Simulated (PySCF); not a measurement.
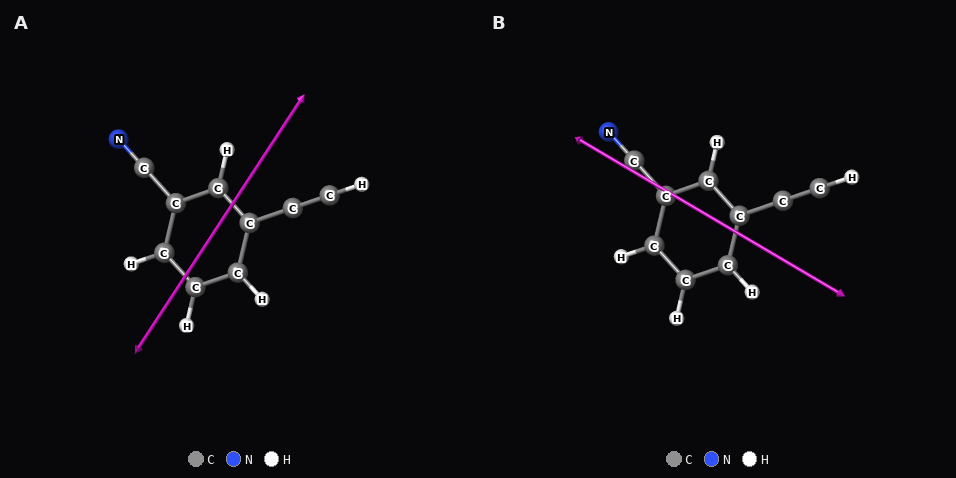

The double arrows show the directions of two transition dipoles from the ground state (lengths mean nothing). The geometry was computed by an optimisation with GFN2-xTB. No frequency run is at hand to confirm it as a minimum. Method: TDDFT PBE0/def2-SVPD, vertical, gas phase, core orbitals frozen in the response (PySCF 2.14.0).

**One belongs to singlet state 1 and one to singlet state 4. Which is which?**

A: state 1, 4.74 eV (261 nm), oscillator strength 0.019, of mixed character, with the largest part HOMO → LUMO (weight 0.39).
B: state 4, 5.81 eV (213 nm), oscillator strength 0.59, mainly HOMO−1 → LUMO (weight 0.57).

Timing: the TDDFT PBE0/def2-SVPD run behind this (15 atoms in its input) needed 2.1 min of wall time on one thread of Intel Xeon at 2.5 GHz, with a peak memory of 0.96 GiB. The host was shared with other jobs.
